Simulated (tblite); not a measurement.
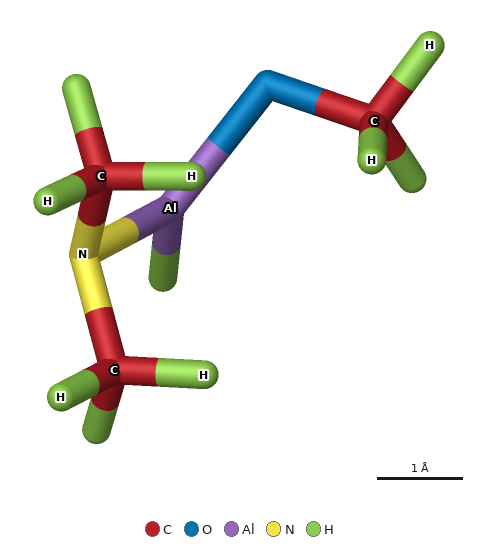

*The structure as given in the input (stick view, seen at a tilt). Sticks mark near contacts.*

**Geometry relaxation of C$_{3}$H$_{10}$AlNO (part 1 of 2)**

- system: C$_{3}$H$_{10}$AlNO, SMILES C[O][AlH][N](C)C
- method: GFN2-xTB geometry optimisation, gas phase (tblite 0.8.0)

It belongs to a series of runs on one base structure; here: H on N replaced by CH3.

Input:
```
{"job": {"kind": "relax", "xc": "GFN2-xTB", "basis": "xTB"}, "charge": 0, "multiplicity": 1}
C     -2.542800     0.099000    -0.339100
O     -1.935700    -0.018300     0.905100
Al    -0.376500    -1.037800     0.747400
N      1.302800    -0.162200     0.354800
C      1.130600     1.285000     0.324200
C      1.834000    -0.655500    -0.916100
H     -1.893600     0.632500    -1.069000
H     -2.855100    -0.886000    -0.730900
H     -3.464400     0.709400    -0.215900
H     -0.458400    -2.624400     0.883300
H      0.428200     1.586300    -0.495400
H      2.108800     1.777500     0.148300
H      0.738500     1.658000     1.300300
H      2.008000    -1.753700    -0.868000
H      2.822100    -0.176300    -1.115200
H      1.146100    -0.424600    -1.744300
```

The first line tells a small driver script what to run in tblite; the rest is the geometry in Å.

Machine: 1 CPU thread, shared host.

Run as:
```bash
OMP_NUM_THREADS=1 python <driver script> task.json out
```

The program's output:
```
step      E/eV     max force
  0    -533.22125    2.924
  1    -533.43844    2.088
  2    -533.65561    1.260
  3    -533.72109    0.905
  4    -533.82578    0.547
  5    -533.84711    0.453
  6    -533.91190    0.506
  7    -533.92362    0.427
  8    -533.94239    0.387
  9    -533.95886    0.586
 10    -533.98696    0.781
 11    -534.02646    0.864
 12    -534.08268    0.627
 13    -534.13548    0.476
 14    -534.17702    0.609
 15    -534.21140    0.745
 16    -534.24353    0.595
 17    -534.26042    0.342
 18    -534.27729    0.346
 19    -534.29877    0.431
 20    -534.33153    0.419
 21    -534.35238    0.295
 22    -534.36845    0.252
 23    -534.38210    0.288
 24    -534.39520    0.432
 25    -534.40352    0.195
 26    -534.40803    0.205
 27    -534.41167    0.160
 28    -534.41580    0.219
 29    -534.42280    0.289
 30    -534.43367    0.278
 31    -534.44807    0.352
 32    -534.47142    0.402
 33    -534.49764    0.446
 34    -534.52385    0.570
 35    -534.54927    0.425
 36    -534.56199    0.291
 37    -534.56927    0.304
 38    -534.57744    0.194
 39    -534.58724    0.215
 40    -534.59275    0.197
 41    -534.60025    0.182
 42    -534.60712    0.231
 43    -534.61469    0.246
 44    -534.62342    0.252
 45    -534.63346    0.245
 46    -534.64206    0.223
 47    -534.64908    0.209
 48    -534.65393    0.177
 49    -534.65916    0.152
 50    -534.66244    0.155
 51    -534.66453    0.081
 52    -534.66516    0.055
 53    -534.66555    0.058
 54    -534.66623    0.060
 55    -534.66730    0.077
 56    -534.66884    0.096
 57    -534.67105    0.120
 58    -534.67407    0.150
 59    -534.67824    0.179
 60    -534.68343    0.210
 61    -534.68926    0.195
 62    -534.69288    0.153
 63    -534.69504    0.109
 64    -534.69633    0.103
 65    -534.69778    0.121
 66    -534.69943    0.136
 67    -534.70169    0.142
 68    -534.70430    0.127
 69    -534.70769    0.152
 70    -534.71213    0.187
 71    -534.71805    0.230
 72    -534.71325    0.369
 73    -534.72573    0.152
 74    -534.72817    0.115
 75    -534.73000    0.075
 76    -534.73067    0.091
 77    -534.73117    0.076
 78    -534.73220    0.048
 79    -534.73309    0.060
 80    -534.73383    0.078
 81    -534.73494    0.092
 82    -534.73693    0.118
 83    -534.74024    0.152
 84    -534.74450    0.189
 85    -534.74899    0.194
 86    -534.75336    0.173
 87    -534.75772    0.207
 88    -534.76130    0.208
 89    -534.76477    0.165
 90    -534.76837    0.134
 91    -534.77215    0.107
 92    -534.77419    0.112
 93    -534.77635    0.140
 94    -534.77808    0.143
 95    -534.78058    0.112
 96    -534.78363    0.125
 97    -534.78630    0.090
 98    -534.78708    0.065
 99    -534.78779    0.076
100    -534.78820    0.052
101    -534.78844    0.043
102    -534.78896    0.044
103    -534.78946    0.067
104    -534.79047    0.095
105    -534.79195    0.109
106    -534.79396    0.119
107    -534.79566    0.079
108    -534.79678    0.078
109    -534.79770    0.091
110    -534.79910    0.080
111    -534.80099    0.074
112    -534.80307    0.083
113    -534.80491    0.094
114    -534.80621    0.086
115    -534.80739    0.078
116    -534.80886    0.083
117    -534.81016    0.071
118    -534.81084    0.047
119    -534.81109    0.031
120    -534.81123    0.028
121    -534.81136    0.025
122    -534.81149    0.029
123    -534.81164    0.032
124    -534.81181    0.034
125    -534.81204    0.033
126    -534.81233    0.046
127    -534.81264    0.047
128    -534.81289    0.036
129    -534.81308    0.031
130    -534.81320    0.023
131    -534.81327    0.015
132    -534.81332    0.010
133    -534.81334    0.010
134    -534.81336    0.010
```

Trajectory as extended XYZ (Å, eV, eV/Å), 14 of the 135 frames kept, from step=0 to step=134:
```
16
Properties=species:S:1:pos:R:3:forces:R:3 step=0 energy=-533.22125
C    -2.5428    0.0990   -0.3391   -0.9740   0.5660  -0.5930
O    -1.9357   -0.0183    0.9051    2.4230  -1.6330   0.1190
Al   -0.3765   -1.0378    0.7474   -0.5540   0.9690   0.9160
N     1.3028   -0.1622    0.3548   -1.4490  -0.7630   0.0870
C     1.1306    1.2850    0.3242   -0.0330   0.4770  -0.0240
C     1.8340   -0.6555   -0.9161    0.6250  -0.1170  -0.0160
H    -1.8936    0.6325   -1.0690   -0.3130  -0.3960   0.1150
H    -2.8551   -0.8860   -0.7309    0.1780   0.3320  -0.1550
H    -3.4644    0.7094   -0.2159    0.3130  -0.1910  -0.0540
H    -0.4584   -2.6244    0.8833   -0.0040   0.8010  -0.1630
H     0.4282    1.5863   -0.4954    0.4160   0.1580   0.4810
H     2.1088    1.7775    0.1483   -0.3420  -0.1870   0.0000
H     0.7385    1.6580    1.3003    0.1450  -0.3740  -0.6590
H     2.0080   -1.7537   -0.8680   -0.2800   0.6630   0.0370
H     2.8221   -0.1763   -1.1152   -0.5120  -0.2070   0.0570
H     1.1461   -0.4246   -1.7443    0.3620  -0.0990  -0.1480
16
Properties=species:S:1:pos:R:3:forces:R:3 step=10 energy=-533.98696
C    -2.5700    0.0886   -0.3681   -0.3530   0.1540  -0.2210
O    -1.7730   -0.2307    0.7277    0.0100  -0.1350   0.0590
Al   -0.3215   -0.9908    0.9056    0.2220  -0.7350  -0.1420
N     1.1399   -0.1517    0.2551   -0.1370   0.0130  -0.2080
C     1.1132    1.3024    0.2938    0.0010   0.0710   0.0480
C     1.8198   -0.6547   -0.9217    0.0800  -0.0490   0.0290
H    -1.9987    0.6365   -1.1284   -0.1070  -0.0290   0.1250
H    -2.9530   -0.8237   -0.8383   -0.0540   0.1310   0.0660
H    -3.3948    0.7029   -0.0156   -0.2660   0.1400  -0.1060
H    -0.4009   -2.5286    0.9711    0.1670   0.2760   0.2350
H     0.4704    1.7521   -0.4832    0.2100  -0.0660   0.0490
H     2.1338    1.6805    0.1782   -0.0140   0.1640   0.0110
H     0.7175    1.6069    1.2665    0.0270   0.0940  -0.0010
H     1.9349   -1.7337   -0.8263    0.0340   0.0100   0.0080
H     2.8076   -0.1831   -0.9887    0.0220  -0.1240  -0.1150
H     1.2671   -0.4639   -1.8582    0.1580   0.0850   0.1640
16
Properties=species:S:1:pos:R:3:forces:R:3 step=21 energy=-534.35238
C    -2.7796    0.0792   -0.3952   -0.1450   0.0380  -0.0050
O    -1.8321   -0.6418    0.3395   -0.0580   0.0950   0.1310
Al   -0.3008   -1.1090    0.7422   -0.0300  -0.2450  -0.0280
N     1.0285   -0.0904    0.0820    0.0010  -0.0170  -0.1320
C     1.1554    1.3443    0.2581    0.0820   0.1460   0.1010
C     1.8957   -0.6531   -0.9320    0.2280  -0.1400  -0.0360
H    -2.2718    0.7620   -1.0820   -0.0990  -0.1690  -0.1440
H    -3.4195   -0.6216   -0.9383    0.0350   0.0930  -0.1070
H    -3.4073    0.6959    0.2504   -0.0380  -0.0860   0.2430
H    -0.0533   -2.4519    1.4272   -0.0760   0.2720  -0.0840
H     0.6706    1.9462   -0.5247    0.1460  -0.1690  -0.0730
H     2.2119    1.6234    0.3137    0.0820   0.0670  -0.0840
H     0.6967    1.6238    1.2067   -0.1160  -0.0150   0.0610
H     1.8836   -1.7355   -0.8023   -0.0150  -0.1010  -0.0600
H     2.9328   -0.3184   -0.8066   -0.0210   0.0790  -0.0230
H     1.5818   -0.4443   -1.9694    0.0240   0.1520   0.2410
16
Properties=species:S:1:pos:R:3:forces:R:3 step=31 energy=-534.44807
C    -2.9104    0.0666   -0.3607    0.1380  -0.1250  -0.0950
O    -1.8896   -0.6856    0.2477    0.0120   0.2130  -0.0460
Al   -0.3316   -1.0842    0.6363   -0.0400  -0.0910   0.1580
N     1.0853   -0.1208    0.0785   -0.2540  -0.0160  -0.1180
C     1.2119    1.3143    0.2321    0.0390   0.0510   0.1060
C     1.9819   -0.6526   -0.9228    0.0910  -0.0560   0.0420
H    -2.4732    0.7610   -1.0810   -0.0260   0.1650   0.1120
H    -3.5739   -0.5858   -0.9256   -0.1880  -0.2020   0.1050
H    -3.4703    0.6164    0.3974   -0.0340  -0.0130  -0.0290
H    -0.0655   -2.2979    1.4973   -0.0990   0.0270  -0.0760
H     0.8346    1.8924   -0.6189   -0.0490  -0.0610  -0.0610
H     2.2552    1.5894    0.3752    0.3080   0.0380   0.0210
H     0.6713    1.6050    1.1276   -0.2090   0.1330   0.0790
H     1.9375   -1.7373   -0.8757   -0.0790  -0.1590  -0.1310
H     3.0048   -0.3558   -0.7045    0.3280   0.1250  -0.0190
H     1.7244   -0.3162   -1.9332    0.0620  -0.0280  -0.0490
16
Properties=species:S:1:pos:R:3:forces:R:3 step=41 energy=-534.60025
C    -3.1215    0.0339   -0.2881    0.0810  -0.0900  -0.0660
O    -1.8784   -0.4837    0.1000    0.0320   0.0520   0.1280
Al   -0.3710   -0.9806    0.5703   -0.0110   0.0140  -0.1810
N     1.1562   -0.1765    0.0027   -0.1230   0.0810  -0.0950
C     1.3101    1.2643    0.1856    0.0060  -0.0520  -0.0460
C     2.1799   -0.6442   -0.9187   -0.1100   0.0300   0.0660
H    -2.9811    0.8111   -1.0418   -0.0030   0.0850   0.0520
H    -3.7391   -0.7507   -0.7300   -0.0050  -0.1020   0.0560
H    -3.6371    0.4496    0.5791   -0.0250   0.0360  -0.0050
H    -0.3454   -2.1653    1.5179    0.0770   0.1100  -0.0820
H     1.1639    1.7953   -0.7630    0.0070   0.0810   0.0300
H     2.3224    1.4903    0.5402   -0.0140   0.0460   0.0860
H     0.5832    1.6406    0.9093    0.0080  -0.0920  -0.0190
H     2.0672   -1.7109   -1.0895    0.0220  -0.0810   0.0500
H     3.1784   -0.4366   -0.5215    0.0810  -0.0930   0.0790
H     2.1046   -0.1276   -1.8830   -0.0240  -0.0260  -0.0520
16
Properties=species:S:1:pos:R:3:forces:R:3 step=52 energy=-534.66516
C    -3.2281    0.0107   -0.2305   -0.0150  -0.0290  -0.0080
O    -1.9141   -0.3712    0.0602    0.0000  -0.0190   0.0310
Al   -0.3859   -0.8770    0.4175   -0.0060  -0.0070   0.0120
N     1.1453   -0.1358   -0.1746   -0.0070   0.0190  -0.0030
C     1.3415    1.2705    0.1495    0.0090   0.0040  -0.0220
C     2.2610   -0.6775   -0.9271   -0.0220   0.0090   0.0020
H    -3.2372    0.8078   -0.9773    0.0170   0.0010  -0.0010
H    -3.7835   -0.8459   -0.6181   -0.0270  -0.0050  -0.0220
H    -3.7225    0.3677    0.6754    0.0020   0.0210   0.0300
H    -0.3032   -1.9851    1.4407    0.0120  -0.0370  -0.0390
H     1.3623    1.9044   -0.7445    0.0410  -0.0040  -0.0290
H     2.2793    1.4228    0.6957    0.0110  -0.0030   0.0190
H     0.5116    1.5921    0.7825   -0.0090   0.0530  -0.0020
H     2.0884   -1.7358   -1.1143   -0.0070  -0.0240   0.0220
H     3.2010   -0.5684   -0.3723   -0.0140  -0.0010   0.0020
H     2.3764   -0.1703   -1.8931    0.0130   0.0230   0.0100
16
Properties=species:S:1:pos:R:3:forces:R:3 step=62 energy=-534.69288
C    -3.2501   -0.0123   -0.1846    0.0240  -0.0620   0.0610
O    -1.9613   -0.4196    0.1783    0.0980   0.0190  -0.1160
Al   -0.3934   -0.8851    0.3986   -0.0030  -0.0590  -0.0330
N     1.0962   -0.0559   -0.2042    0.1310   0.0150  -0.0070
C     1.3845    1.3359    0.1066   -0.0040   0.0300  -0.0100
C     2.2265   -0.6675   -0.8827   -0.0180  -0.0090  -0.0140
H    -3.2036    0.7678   -0.9462   -0.0090   0.0170   0.0050
H    -3.8077   -0.8629   -0.5796   -0.0170  -0.0430  -0.0540
H    -3.7781    0.3672    0.6902   -0.0270   0.0860   0.0870
H    -0.2667   -2.1620    1.2032    0.0150   0.0200  -0.0360
H     1.5812    1.9231   -0.8030   -0.0130  -0.0660   0.0930
H     2.2643    1.4122    0.7604   -0.0490   0.0610  -0.0390
H     0.5237    1.7614    0.6243   -0.0100   0.0700  -0.0040
H     2.0172   -1.7211   -1.0571   -0.0330  -0.0390  -0.0160
H     3.1448   -0.5941   -0.2844   -0.0660   0.0140  -0.0100
H     2.4149   -0.1782   -1.8503   -0.0190  -0.0530   0.0920
```

Timing: the GFN2-xTB geometry optimisation behind this (16 atoms in its input) took 1.3 s of wall time on one thread of Arm Neoverse N1, with a peak memory of 0.18 GiB. The machine was shared with other jobs, which can slow a run.
